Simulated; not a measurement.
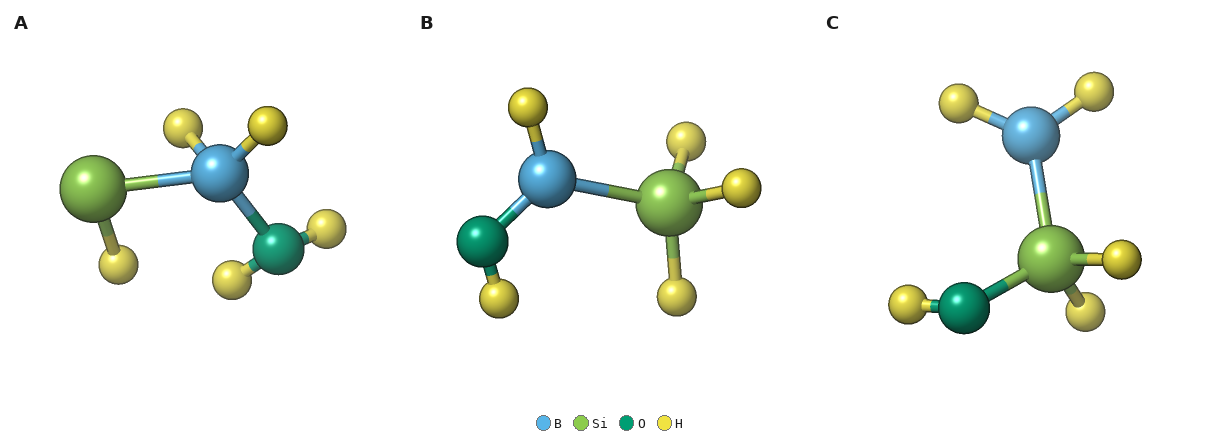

3 stationary structures of one formula. Geometries: PBE0-D4/def2-TZVP. Electronic energies: RHF-CCSD(T) (frozen core)/def2-TZVPP, without zero-point energy. No frequency run is at hand to confirm each as a minimum. Each is one conformer, not always the lowest.

Rank them by energy, lowest first.

B is lowest (Cs); C lies 65.2 kJ/mol above it (C1), A lies 278.0 kJ/mol above it (C1).

Run times: 3 timed runs behind this (CCSD(T)/def2-TZVPP; inputs of 8 atoms) took 12 to 15 s of wall time each, on 2 threads of Intel Xeon 6975P-C. The hosts were shared, and the program was a development build.
